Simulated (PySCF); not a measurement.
**Run report: C$_{6}$H$_{6}$N$_{2}$, NMR shielding calculation**

C$_{6}$H$_{6}$N$_{2}$, SMILES C#CCn1cccn1, computed with GIAO LDA/pcSseg-1 NMR shielding, non-relativistic, gas phase (PySCF 2.14.0).

The geometry comes from this level: GFN2-xTB. Figures and captions count atoms from 1; the log counts them from 0 in places.

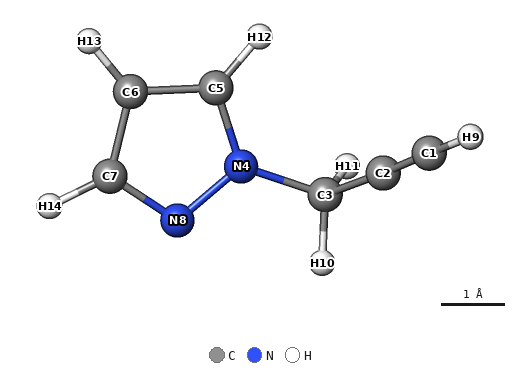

*The input geometry (ball-and-stick view, seen at a tilt; atoms are numbered from 1 in the order of the input).*

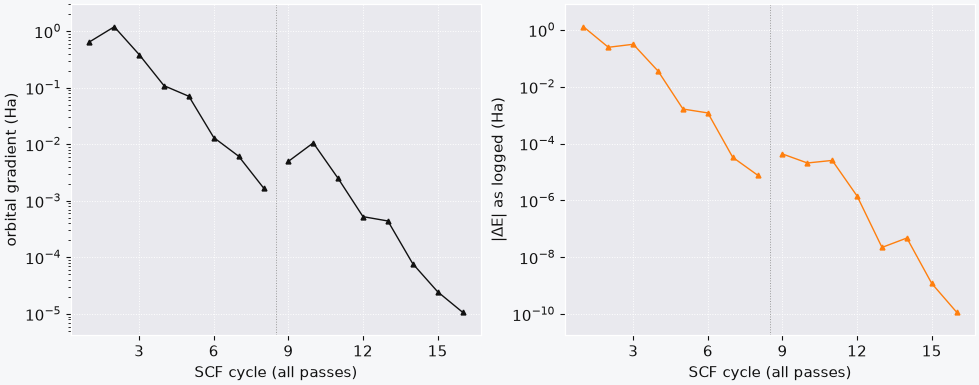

*Convergence of the self-consistent field: orbital gradient and size of the energy change against the SCF cycle. The dotted line marks the change from a coarse to the final integration grid.*

The first 8 cycles use a coarse grid, the final grid takes over at cycle 9, and the field converges after 16 cycles in all.

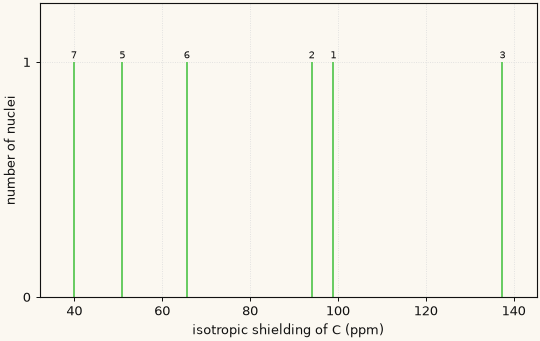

*Isotropic shieldings of the carbon nuclei in this fixed geometry, labelled by atom number; shielding grows to the right, so chemical shift grows to the left.*

The least shielded is C7 (39.9 ppm), the most shielded C3 (137.4 ppm).

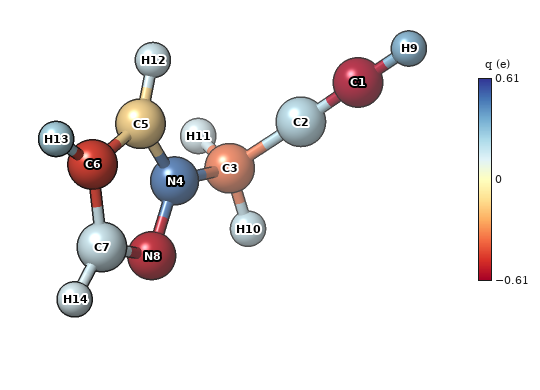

*ESP-fitted charges, as the colour of each atom (ball-and-stick view, seen at a tilt; atoms are numbered from 1 in the order of the input).*

By element: C −0.58 to +0.23, N −0.55 to +0.49 and H +0.13 to +0.36 e.

The input and output of the run follow.

**The input**
```
{"job": {"kind": "nmr", "xc": "LDA", "basis": "pcSseg-1", "pop": true}, "charge": 0, "multiplicity": 1}
C     -2.974798     0.738343     0.125123
C     -2.123113    -0.091127    -0.007234
C     -1.052412    -1.062264    -0.144091
N      0.239733    -0.423800    -0.132086
C      0.743956     0.393946     0.812931
C      2.003725     0.751848     0.393796
C      2.166652     0.089145    -0.829873
N      1.092068    -0.613337    -1.131712
H     -3.736361     1.451910     0.231349
H     -1.138672    -1.585747    -1.101114
H     -1.118801    -1.794571     0.672181
H      0.182834     0.657863     1.686685
H      2.702778     1.392259     0.890757
H      3.011734     0.095059    -1.488878
```

The first line tells a small driver script what to run in PySCF; the rest is the geometry in Å.

Command:
```bash
OMP_NUM_THREADS=1 python <driver script> task.json out
```

**Output**
```
coarse grid: 12360 points
cycle   1  E = -338.4143688964  dE =  1.292e+00  |g| = 6.472e-01  |ddm| = 3.789e+00
cycle   2  E = -338.1687812171  dE =  2.456e-01  |g| = 1.201e+00  |ddm| = 1.833e+00
cycle   3  E = -338.4821733804  dE = -3.134e-01  |g| = 3.881e-01  |ddm| = 1.349e+00
cycle   4  E = -338.5177194774  dE = -3.555e-02  |g| = 1.091e-01  |ddm| = 3.827e-01
cycle   5  E = -338.5193682288  dE = -1.649e-03  |g| = 7.081e-02  |ddm| = 1.094e-01
cycle   6  E = -338.5205714142  dE = -1.203e-03  |g| = 1.320e-02  |ddm| = 6.016e-02
cycle   7  E = -338.5206043891  dE = -3.297e-05  |g| = 6.173e-03  |ddm| = 1.396e-02
cycle   8  E = -338.5206121626  dE = -7.773e-06  |g| = 1.698e-03  |ddm| = 5.977e-03
final grid: 121464 points
cycle   9  E = -338.6156130383  dE = -4.329e-05  |g| = 5.000e-03  |ddm| = 3.013e-02
cycle  10  E = -338.6155921738  dE =  2.086e-05  |g| = 1.062e-02  |ddm| = 1.434e-02
cycle  11  E = -338.6156178097  dE = -2.564e-05  |g| = 2.499e-03  |ddm| = 1.087e-02
cycle  12  E = -338.6156192376  dE = -1.428e-06  |g| = 5.264e-04  |ddm| = 2.412e-03
cycle  13  E = -338.6156192599  dE = -2.231e-08  |g| = 4.414e-04  |ddm| = 6.902e-04
cycle  14  E = -338.6156193077  dE = -4.774e-08  |g| = 7.744e-05  |ddm| = 3.329e-04
cycle  15  E = -338.6156193089  dE = -1.203e-09  |g| = 2.473e-05  |ddm| = 7.210e-05
cycle  16  E = -338.6156193090  dE = -1.174e-10  |g| = 1.076e-05  |ddm| = 2.905e-05
converged SCF energy = -338.6156193090

GIAO shielding tensors (ppm)
atom      isotropic    diamagn.    paramagn.     s11        s22        s33       span
  0 C       98.965     257.057    -158.092     27.134     30.720    239.040    211.906
  1 C       94.019     265.407    -171.388     -9.126     -1.639    292.823    301.949
  2 C      137.443     245.037    -107.594    114.063    126.730    171.536     57.474
  3 N       28.159     330.361    -302.202    -76.968     53.897    107.549    184.517
  4 C       50.915     252.902    -201.987    -26.381     40.541    138.585    164.966
  5 C       65.587     260.479    -194.893    -13.193     56.426    153.527    166.720
  6 C       39.874     252.039    -212.165    -42.719     36.142    126.198    168.917
  7 N      -84.927     323.393    -408.321   -301.041    -88.172    134.431    435.472
  8 H       29.604      33.038      -3.434     24.705     25.090     39.017     14.312
  9 H       25.922      26.206      -0.284     20.798     26.307     30.662      9.864
 10 H       26.111      26.024       0.087     22.360     25.045     30.929      8.569
 11 H       23.635      32.493      -8.858     20.886     22.906     27.113      6.226
 12 H       24.705      31.341      -6.636     22.847     25.118     26.149      3.301
 13 H       23.941      29.582      -5.641     21.541     24.645     25.637      4.097
```

**Results in brief**

| quantity | value |
| --- | --- |
| outcome | converged |
| total energy | −338.615619 hartree |
| HOMO | −6.33 eV |
| LUMO | −0.95 eV |
| dipole moment | 2.04 D |
| isotropic shielding, C | 39.9 to 137.4 ppm |
| isotropic shielding, N | −84.9 to 28.2 ppm |
| isotropic shielding, H | 23.6 to 29.6 ppm |
| hardware | 1 CPU thread, shared host |
| wall time | 35 s |
| peak memory | 0.68 GiB |

**Notes**

Settings noted for this run: LDA/pcSseg-1.

Hardware used: one thread of Arm Neoverse N1. The machine was shared with other jobs.
